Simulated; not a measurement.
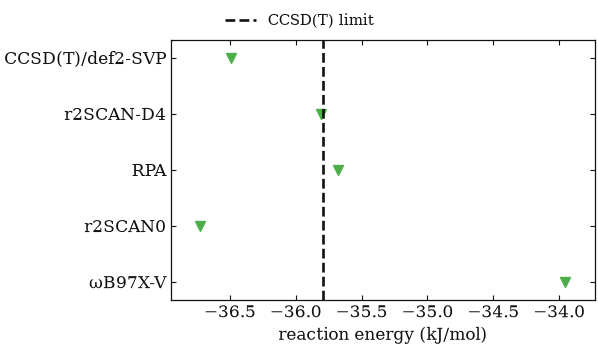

Electronic reaction energy of CH₆BFOSi (B[SiH2]C(O)F) + CH₅FSi (C[SiH2]F) → CH₆BFSi (BC[SiH2]F) + CH₅FOSi (OC(F)[SiH3]) (SMILES in brackets) at several levels (functionals in def2-TZVPP unless a basis is named), isolated molecules at PBE0-D4 triple-zeta geometries, minima by their frequencies, no zero-point or thermal terms. The line is frozen-core CCSD(T) at the basis limit (MP2 extrapolated from triple and quadruple zeta, plus CCSD(T) less MP2 in a smaller set). RPA holds a correlation term that converges slowly with the basis, so part of the distance to the limit is basis error. No dispersion term is added to r2SCAN0. The distance of CCSD(T)/def2-SVP to the limit includes basis error.

> Which level comes closest to the line (CCSD(T) limit), and which misses most?

Closest r2SCAN-D4 (−35.8 kJ/mol), against −35.8 kJ/mol; farthest ωB97X-V (−34.0 kJ/mol).

> What do zero-point energy and temperature add?

Zero-point change −1.6 kJ/mol; at 298.15 K and 1 bar the CCSD(T) limit plus thermal terms gives an enthalpy of reaction of −38.7 and a free energy of −36.0 kJ/mol (harmonic PBE0-D4 modes, ideal gas).

Note: one conformer of each flexible molecule.
